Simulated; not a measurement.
# Molecular dynamics of WH6OF (part 1 of 4)

WH6OF, multiplicity 2, computed with UKS PBE-D4/def2-SVP.

It belongs to a series of runs on one base structure; here: dynamics from the highest image of the converged band. Figures and captions count atoms from 1; the log counts them from 0 in places.

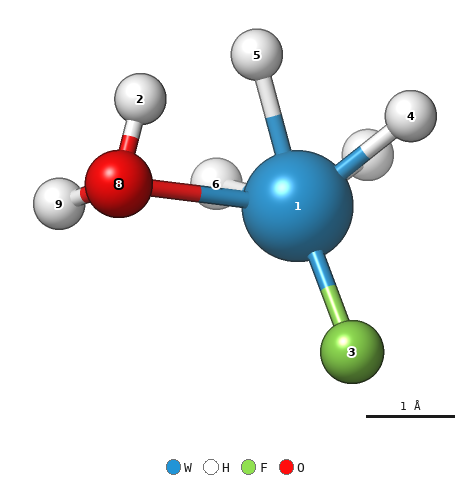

**Figure 1.** The structure as given in the input (ball-and-stick view, seen at a tilt; atoms are numbered from 1 in the order of the input). Sticks mark near contacts. Bond lengths as drawn: F–W 1.91 Å, H–O 0.98 to 1.02 Å, H–W 1.68 to 1.79 Å and O–W 2.21 Å.

Summary

| quantity | value |
| --- | --- |
| outcome | finished |
| mean temperature over the second half | 173 K |
| trajectory | 142 steps, 71 fs |
| ensemble | nve |
| temperature in the input | 300.0 K |
| time step | 0.5 fs |
| potential energy (last step) | −6678.6553 eV |
| mean-field energy (last step) | −6678.5032 eV |
| ⟨S²⟩ (last step) | 0.753 |
| largest force (length of the vector) (last step) | 1.885 eV/Å |
| hardware | 2 threads of Arm Neoverse V1, 24 GiB of memory available, shared host |
| wall time | 7.1 min (CPU time 14 min) |
| peak memory | 0.2 GiB |

So short a trajectory is not equilibrated.

Input
```yaml
crystal:
  periodic: [false, false, false]
  atoms:
    - { symbol: W, position_ang: [0.443241, 0.192907, 0.383662] }
    - { symbol: H, position_ang: [-1.064997, -0.133409, 2.026453] }
    - { symbol: F, position_ang: [2.233696, 0.854224, 0.490479] }
    - { symbol: H, position_ang: [-0.301495, 1.338488, -0.602305] }
    - { symbol: H, position_ang: [-1.3393, 0.239235, 0.571744] }
    - { symbol: H, position_ang: [-0.059569, -1.43313, 0.287616] }
    - { symbol: H, position_ang: [-0.05067, -0.381315, -1.124908] }
    - { symbol: O, position_ang: [-0.15071, -0.259594, 2.460258] }
    - { symbol: H, position_ang: [-0.094595, -1.218507, 2.654103] }
magnetization:
  spin_polarized: true
  initial_magnetization: 1
basis:
  gaussian: { orbitals: def2-SVP }
hamiltonian:
  xc: pbe
  dispersion: d4
md:
  timestep: 0.5
  n_steps: 142
  ensemble: nve
  temperature: 300.0
  initial_velocities: maxwell_boltzmann
  seed: 3568
```

Run as:
```bash
dft run input.yaml --threads 2 --pin off --max-ram 3072MiB --backend cpu --events-out ev --progress --plain --runs-dir out
```

The program's output
```
Engine: dft, aarch64-unknown-linux-gnu
Functional definition: PBE
  parameter kappa = 0.804
  parameter beta = 0.06672455060314922
  exchange = pbe_x(kappa = kappa, mu = beta*pi^2/3)
  correlation = pbe_c(beta = beta)
946 factors; their error is unknown
mean field evaluation 1: about -6673.5877 eV, gradient 3.7e1 eV
mean field evaluation 2: about -6654.4554 eV, gradient 8.4e1 eV
mean field evaluation 4: about -6678.4756 eV, gradient 6.1e0 eV
mean field evaluation 8: about -6678.6512 eV, gradient 8.4e-2 eV
mean field evaluation 16: about -6678.6006 eV, gradient 3.9e-4 eV
mean field -6678.60062452 eV, -245.4340460332 hartree, gradient 5.3e-5 eV, S^2 0.753411; 0 other end points of the search recorded, 0 dependent functions left out
the calculation of the forces begins
reference -6678.60068787 eV, -245.4340483610 hartree; 19, 18 occupied and 71, 72 virtual orbitals, 946 factors
md step     0: t =     0.00 fs  T =   300.0 K  F+E_penalty+E_count = -6678.75270235 eV  E_kin = 0.271446 eV  conserved = -6678.48125635 eV  (34 SCF iters)
these checks for a lower state are left out or cut short: starts, cluster_reference, orbital_swaps, neighbouring_geometries, increment
946 factors; their error is unknown
mean field -6678.59317149 eV, -245.4337721393 hartree, gradient 2.5e-5 eV, S^2 0.753337; 0 other end points of the search recorded, 0 dependent functions left out
the calculation of the forces begins
reference -6678.59323492 eV, -245.4337744702 hartree; 19, 18 occupied and 71, 72 virtual orbitals, 946 factors
md step     1: t =     0.50 fs  T =   292.0 K  F+E_penalty+E_count = -6678.74549788 eV  E_kin = 0.264250 eV  conserved = -6678.48124753 eV  (35 SCF iters, 9 dispersion substeps)
[... from here on the SCF iterations and repeated set-up lines of each step are left out, up to the last step ...]
md step     2: t =     1.00 fs  T =   269.3 K  F+E_penalty+E_count = -6678.72469918 eV  E_kin = 0.243627 eV  conserved = -6678.48107228 eV  (35 SCF iters, 9 dispersion substeps)
md step     3: t =     1.50 fs  T =   235.0 K  F+E_penalty+E_count = -6678.69335384 eV  E_kin = 0.212599 eV  conserved = -6678.48075495 eV  (34 SCF iters, 9 dispersion substeps)
md step     4: t =     2.00 fs  T =   194.9 K  F+E_penalty+E_count = -6678.65668019 eV  E_kin = 0.176317 eV  conserved = -6678.48036274 eV  (35 SCF iters, 9 dispersion substeps)
md step     5: t =     2.50 fs  T =   155.8 K  F+E_penalty+E_count = -6678.62099222 eV  E_kin = 0.141005 eV  conserved = -6678.47998737 eV  (35 SCF iters, 9 dispersion substeps)
md step     6: t =     3.00 fs  T =   124.4 K  F+E_penalty+E_count = -6678.59226705 eV  E_kin = 0.112551 eV  conserved = -6678.47971641 eV  (35 SCF iters, 9 dispersion substeps)
md step     7: t =     3.50 fs  T =   105.2 K  F+E_penalty+E_count = -6678.57479541 eV  E_kin = 0.095189 eV  conserved = -6678.47960689 eV  (35 SCF iters, 9 dispersion substeps)
md step     8: t =     4.00 fs  T =   100.2 K  F+E_penalty+E_count = -6678.57031685 eV  E_kin = 0.090647 eV  conserved = -6678.47966948 eV  (36 SCF iters, 9 dispersion substeps)
md step     9: t =     4.50 fs  T =   108.3 K  F+E_penalty+E_count = -6678.57786553 eV  E_kin = 0.097997 eV  conserved = -6678.47986882 eV  (35 SCF iters, 9 dispersion substeps)
md step    10: t =     5.00 fs  T =   126.2 K  F+E_penalty+E_count = -6678.59431162 eV  E_kin = 0.114172 eV  conserved = -6678.48013920 eV  (34 SCF iters, 9 dispersion substeps)
md step    11: t =     5.50 fs  T =   149.1 K  F+E_penalty+E_count = -6678.61535807 eV  E_kin = 0.134948 eV  conserved = -6678.48040985 eV  (35 SCF iters, 9 dispersion substeps)
md step    12: t =     6.00 fs  T =   172.4 K  F+E_penalty+E_count = -6678.63661865 eV  E_kin = 0.155991 eV  conserved = -6678.48062795 eV  (36 SCF iters, 9 dispersion substeps)
md step    13: t =     6.50 fs  T =   191.9 K  F+E_penalty+E_count = -6678.65443658 eV  E_kin = 0.173667 eV  conserved = -6678.48076985 eV  (36 SCF iters, 9 dispersion substeps)
md step    14: t =     7.00 fs  T =   204.9 K  F+E_penalty+E_count = -6678.66627779 eV  E_kin = 0.185440 eV  conserved = -6678.48083775 eV  (36 SCF iters, 9 dispersion substeps)
md step    15: t =     7.50 fs  T =   209.9 K  F+E_penalty+E_count = -6678.67074482 eV  E_kin = 0.189899 eV  conserved = -6678.48084597 eV  (35 SCF iters, 9 dispersion substeps)
md step    16: t =     8.00 fs  T =   206.2 K  F+E_penalty+E_count = -6678.66739762 eV  E_kin = 0.186589 eV  conserved = -6678.48080848 eV  (35 SCF iters, 9 dispersion substeps)
md step    17: t =     8.50 fs  T =   194.3 K  F+E_penalty+E_count = -6678.65657552 eV  E_kin = 0.175845 eV  conserved = -6678.48073025 eV  (36 SCF iters, 9 dispersion substeps)
md step    18: t =     9.00 fs  T =   175.4 K  F+E_penalty+E_count = -6678.63933664 eV  E_kin = 0.158727 eV  conserved = -6678.48060914 eV  (36 SCF iters, 9 dispersion substeps)
md step    19: t =     9.50 fs  T =   151.5 K  F+E_penalty+E_count = -6678.61749296 eV  E_kin = 0.137050 eV  conserved = -6678.48044345 eV  (51 SCF iters, 9 dispersion substeps)
md step    20: t =    10.00 fs  T =   125.3 K  F+E_penalty+E_count = -6678.59361082 eV  E_kin = 0.113366 eV  conserved = -6678.48024468 eV  (36 SCF iters, 9 dispersion substeps)
md step    21: t =    10.50 fs  T =   100.3 K  F+E_penalty+E_count = -6678.57080252 eV  E_kin = 0.090760 eV  conserved = -6678.48004288 eV  (36 SCF iters, 9 dispersion substeps)
md step    22: t =    11.00 fs  T =    80.0 K  F+E_penalty+E_count = -6678.55223560 eV  E_kin = 0.072356 eV  conserved = -6678.47987949 eV  (37 SCF iters, 9 dispersion substeps)
md step    23: t =    11.50 fs  T =    67.1 K  F+E_penalty+E_count = -6678.54047977 eV  E_kin = 0.060691 eV  conserved = -6678.47978867 eV  (37 SCF iters, 9 dispersion substeps)
md step    24: t =    12.00 fs  T =    63.2 K  F+E_penalty+E_count = -6678.53697416 eV  E_kin = 0.057194 eV  conserved = -6678.47978011 eV  (37 SCF iters, 9 dispersion substeps)
md step    25: t =    12.50 fs  T =    68.6 K  F+E_penalty+E_count = -6678.54186883 eV  E_kin = 0.062031 eV  conserved = -6678.47983769 eV  (37 SCF iters, 9 dispersion substeps)
md step    26: t =    13.00 fs  T =    82.2 K  F+E_penalty+E_count = -6678.55426553 eV  E_kin = 0.074332 eV  conserved = -6678.47993305 eV  (37 SCF iters, 9 dispersion substeps)
md step    27: t =    13.50 fs  T =   102.3 K  F+E_penalty+E_count = -6678.57264938 eV  E_kin = 0.092605 eV  conserved = -6678.48004454 eV  (37 SCF iters, 9 dispersion substeps)
md step    28: t =    14.00 fs  T =   127.2 K  F+E_penalty+E_count = -6678.59523695 eV  E_kin = 0.115071 eV  conserved = -6678.48016548 eV  (36 SCF iters, 9 dispersion substeps)
md step    29: t =    14.50 fs  T =   154.5 K  F+E_penalty+E_count = -6678.62010288 eV  E_kin = 0.139802 eV  conserved = -6678.48030112 eV  (36 SCF iters, 9 dispersion substeps)
md step    30: t =    15.00 fs  T =   182.0 K  F+E_penalty+E_count = -6678.64512447 eV  E_kin = 0.164666 eV  conserved = -6678.48045877 eV  (35 SCF iters, 9 dispersion substeps)
md step    31: t =    15.50 fs  T =   206.9 K  F+E_penalty+E_count = -6678.66788877 eV  E_kin = 0.187251 eV  conserved = -6678.48063820 eV  (35 SCF iters, 9 dispersion substeps)
md step    32: t =    16.00 fs  T =   226.4 K  F+E_penalty+E_count = -6678.68571157 eV  E_kin = 0.204886 eV  conserved = -6678.48082514 eV  (35 SCF iters, 9 dispersion substeps)
md step    33: t =    16.50 fs  T =   237.5 K  F+E_penalty+E_count = -6678.69586836 eV  E_kin = 0.214879 eV  conserved = -6678.48098920 eV  (35 SCF iters, 9 dispersion substeps)
md step    34: t =    17.00 fs  T =   237.6 K  F+E_penalty+E_count = -6678.69606998 eV  E_kin = 0.214983 eV  conserved = -6678.48108678 eV  (35 SCF iters, 9 dispersion substeps)
md step    35: t =    17.50 fs  T =   225.5 K  F+E_penalty+E_count = -6678.68513293 eV  E_kin = 0.204063 eV  conserved = -6678.48107008 eV  (34 SCF iters, 9 dispersion substeps)
md step    36: t =    18.00 fs  T =   202.0 K  F+E_penalty+E_count = -6678.66369083 eV  E_kin = 0.182786 eV  conserved = -6678.48090518 eV  (35 SCF iters, 9 dispersion substeps)
md step    37: t =    18.50 fs  T =   170.3 K  F+E_penalty+E_count = -6678.63466905 eV  E_kin = 0.154074 eV  conserved = -6678.48059498 eV  (34 SCF iters, 9 dispersion substeps)
md step    38: t =    19.00 fs  T =   135.9 K  F+E_penalty+E_count = -6678.60318071 eV  E_kin = 0.122984 eV  conserved = -6678.48019697 eV  (34 SCF iters, 9 dispersion substeps)
md step    39: t =    19.50 fs  T =   105.9 K  F+E_penalty+E_count = -6678.57559889 eV  E_kin = 0.095780 eV  conserved = -6678.47981863 eV  (34 SCF iters, 9 dispersion substeps)
md step    40: t =    20.00 fs  T =    86.5 K  F+E_penalty+E_count = -6678.55789221 eV  E_kin = 0.078310 eV  conserved = -6678.47958225 eV  (35 SCF iters, 9 dispersion substeps)
md step    41: t =    20.50 fs  T =    82.0 K  F+E_penalty+E_count = -6678.55376495 eV  E_kin = 0.074194 eV  conserved = -6678.47957052 eV  (34 SCF iters, 9 dispersion substeps)
md step    42: t =    21.00 fs  T =    92.4 K  F+E_penalty+E_count = -6678.56341820 eV  E_kin = 0.083636 eV  conserved = -6678.47978237 eV  (34 SCF iters, 9 dispersion substeps)
md step    43: t =    21.50 fs  T =   114.3 K  F+E_penalty+E_count = -6678.58356303 eV  E_kin = 0.103429 eV  conserved = -6678.48013358 eV  (35 SCF iters, 9 dispersion substeps)
md step    44: t =    22.00 fs  T =   141.7 K  F+E_penalty+E_count = -6678.60868059 eV  E_kin = 0.128179 eV  conserved = -6678.48050124 eV  (34 SCF iters, 9 dispersion substeps)
md step    45: t =    22.50 fs  T =   168.1 K  F+E_penalty+E_count = -6678.63288429 eV  E_kin = 0.152103 eV  conserved = -6678.48078132 eV  (35 SCF iters, 9 dispersion substeps)
md step    46: t =    23.00 fs  T =   188.6 K  F+E_penalty+E_count = -6678.65153322 eV  E_kin = 0.170610 eV  conserved = -6678.48092360 eV  (36 SCF iters, 9 dispersion substeps)
md step    47: t =    23.50 fs  T =   200.2 K  F+E_penalty+E_count = -6678.66205261 eV  E_kin = 0.181119 eV  conserved = -6678.48093366 eV  (36 SCF iters, 9 dispersion substeps)
md step    48: t =    24.00 fs  T =   202.3 K  F+E_penalty+E_count = -6678.66391291 eV  E_kin = 0.183062 eV  conserved = -6678.48085078 eV  (35 SCF iters, 9 dispersion substeps)
md step    49: t =    24.50 fs  T =   196.0 K  F+E_penalty+E_count = -6678.65807554 eV  E_kin = 0.177353 eV  conserved = -6678.48072214 eV  (35 SCF iters, 9 dispersion substeps)
md step    50: t =    25.00 fs  T =   183.1 K  F+E_penalty+E_count = -6678.64628955 eV  E_kin = 0.165704 eV  conserved = -6678.48058506 eV  (35 SCF iters, 9 dispersion substeps)
md step    51: t =    25.50 fs  T =   165.8 K  F+E_penalty+E_count = -6678.63051362 eV  E_kin = 0.150053 eV  conserved = -6678.48046097 eV  (35 SCF iters, 9 dispersion substeps)
md step    52: t =    26.00 fs  T =   146.1 K  F+E_penalty+E_count = -6678.61257770 eV  E_kin = 0.132223 eV  conserved = -6678.48035489 eV  (35 SCF iters, 9 dispersion substeps)
md step    53: t =    26.50 fs  T =   125.8 K  F+E_penalty+E_count = -6678.59409060 eV  E_kin = 0.113830 eV  conserved = -6678.48026018 eV  (35 SCF iters, 9 dispersion substeps)
md step    54: t =    27.00 fs  T =   106.5 K  F+E_penalty+E_count = -6678.57652999 eV  E_kin = 0.096365 eV  conserved = -6678.48016485 eV  (35 SCF iters, 9 dispersion substeps)
md step    55: t =    27.50 fs  T =    89.9 K  F+E_penalty+E_count = -6678.56141291 eV  E_kin = 0.081353 eV  conserved = -6678.48006001 eV  (35 SCF iters, 9 dispersion substeps)
md step    56: t =    28.00 fs  T =    77.9 K  F+E_penalty+E_count = -6678.55041125 eV  E_kin = 0.070462 eV  conserved = -6678.47994944 eV  (36 SCF iters, 9 dispersion substeps)
md step    57: t =    28.50 fs  T =    72.3 K  F+E_penalty+E_count = -6678.54527056 eV  E_kin = 0.065416 eV  conserved = -6678.47985476 eV  (36 SCF iters, 9 dispersion substeps)
md step    58: t =    29.00 fs  T =    74.8 K  F+E_penalty+E_count = -6678.54746151 eV  E_kin = 0.067651 eV  conserved = -6678.47981036 eV  (36 SCF iters, 9 dispersion substeps)
md step    59: t =    29.50 fs  T =    86.0 K  F+E_penalty+E_count = -6678.55764878 eV  E_kin = 0.077802 eV  conserved = -6678.47984692 eV  (36 SCF iters, 9 dispersion substeps)
md step    60: t =    30.00 fs  T =   105.3 K  F+E_penalty+E_count = -6678.57522861 eV  E_kin = 0.095256 eV  conserved = -6678.47997309 eV  (36 SCF iters, 9 dispersion substeps)
md step    61: t =    30.50 fs  T =   130.5 K  F+E_penalty+E_count = -6678.59821317 eV  E_kin = 0.118046 eV  conserved = -6678.48016706 eV  (37 SCF iters, 9 dispersion substeps)
md step    62: t =    31.00 fs  T =   158.2 K  F+E_penalty+E_count = -6678.62357161 eV  E_kin = 0.143183 eV  conserved = -6678.48038826 eV  (36 SCF iters, 9 dispersion substeps)
md step    63: t =    31.50 fs  T =   184.9 K  F+E_penalty+E_count = -6678.64786571 eV  E_kin = 0.167269 eV  conserved = -6678.48059684 eV  (36 SCF iters, 9 dispersion substeps)
md step    64: t =    32.00 fs  T =   206.8 K  F+E_penalty+E_count = -6678.66788347 eV  E_kin = 0.187116 eV  conserved = -6678.48076772 eV  (35 SCF iters, 9 dispersion substeps)
md step    65: t =    32.50 fs  T =   221.2 K  F+E_penalty+E_count = -6678.68105444 eV  E_kin = 0.200164 eV  conserved = -6678.48089025 eV  (35 SCF iters, 9 dispersion substeps)
md step    66: t =    33.00 fs  T =   226.2 K  F+E_penalty+E_count = -6678.68563914 eV  E_kin = 0.204681 eV  conserved = -6678.48095783 eV  (35 SCF iters, 9 dispersion substeps)
md step    67: t =    33.50 fs  T =   220.9 K  F+E_penalty+E_count = -6678.68083710 eV  E_kin = 0.199878 eV  conserved = -6678.48095872 eV  (35 SCF iters, 9 dispersion substeps)
md step    68: t =    34.00 fs  T =   205.6 K  F+E_penalty+E_count = -6678.66695120 eV  E_kin = 0.186076 eV  conserved = -6678.48087569 eV  (50 SCF iters, 9 dispersion substeps)
md step    69: t =    34.50 fs  T =   182.3 K  F+E_penalty+E_count = -6678.64560988 eV  E_kin = 0.164912 eV  conserved = -6678.48069770 eV  (34 SCF iters, 9 dispersion substeps)
md step    70: t =    35.00 fs  T =   154.1 K  F+E_penalty+E_count = -6678.61988304 eV  E_kin = 0.139446 eV  conserved = -6678.48043655 eV  (34 SCF iters, 9 dispersion substeps)
md step    71: t =    35.50 fs  T =   125.9 K  F+E_penalty+E_count = -6678.59405771 eV  E_kin = 0.113921 eV  conserved = -6678.48013656 eV  (35 SCF iters, 9 dispersion substeps)
md step    72: t =    36.00 fs  T =   102.9 K  F+E_penalty+E_count = -6678.57293976 eV  E_kin = 0.093072 eV  conserved = -6678.47986768 eV  (35 SCF iters, 9 dispersion substeps)
md step    73: t =    36.50 fs  T =    89.6 K  F+E_penalty+E_count = -6678.56078511 eV  E_kin = 0.081082 eV  conserved = -6678.47970270 eV  (35 SCF iters, 9 dispersion substeps)
md step    74: t =    37.00 fs  T =    89.0 K  F+E_penalty+E_count = -6678.56020015 eV  E_kin = 0.080511 eV  conserved = -6678.47968867 eV  (35 SCF iters, 9 dispersion substeps)
md step    75: t =    37.50 fs  T =   101.2 K  F+E_penalty+E_count = -6678.57142269 eV  E_kin = 0.091593 eV  conserved = -6678.47983003 eV  (35 SCF iters, 9 dispersion substeps)
md step    76: t =    38.00 fs  T =   123.9 K  F+E_penalty+E_count = -6678.59223250 eV  E_kin = 0.112142 eV  conserved = -6678.48009094 eV  (35 SCF iters, 9 dispersion substeps)
md step    77: t =    38.50 fs  T =   152.6 K  F+E_penalty+E_count = -6678.61847410 eV  E_kin = 0.138064 eV  conserved = -6678.48041009 eV  (35 SCF iters, 9 dispersion substeps)
md step    78: t =    39.00 fs  T =   181.6 K  F+E_penalty+E_count = -6678.64499182 eV  E_kin = 0.164275 eV  conserved = -6678.48071666 eV  (35 SCF iters, 9 dispersion substeps)
md step    79: t =    39.50 fs  T =   205.3 K  F+E_penalty+E_count = -6678.66673776 eV  E_kin = 0.185793 eV  conserved = -6678.48094522 eV  (35 SCF iters, 9 dispersion substeps)
md step    80: t =    40.00 fs  T =   219.7 K  F+E_penalty+E_count = -6678.67981922 eV  E_kin = 0.198769 eV  conserved = -6678.48105003 eV  (35 SCF iters, 9 dispersion substeps)
md step    81: t =    40.50 fs  T =   222.4 K  F+E_penalty+E_count = -6678.68225158 eV  E_kin = 0.201235 eV  conserved = -6678.48101700 eV  (34 SCF iters, 9 dispersion substeps)
md step    82: t =    41.00 fs  T =   213.7 K  F+E_penalty+E_count = -6678.67422061 eV  E_kin = 0.193354 eV  conserved = -6678.48086701 eV  (34 SCF iters, 9 dispersion substeps)
```
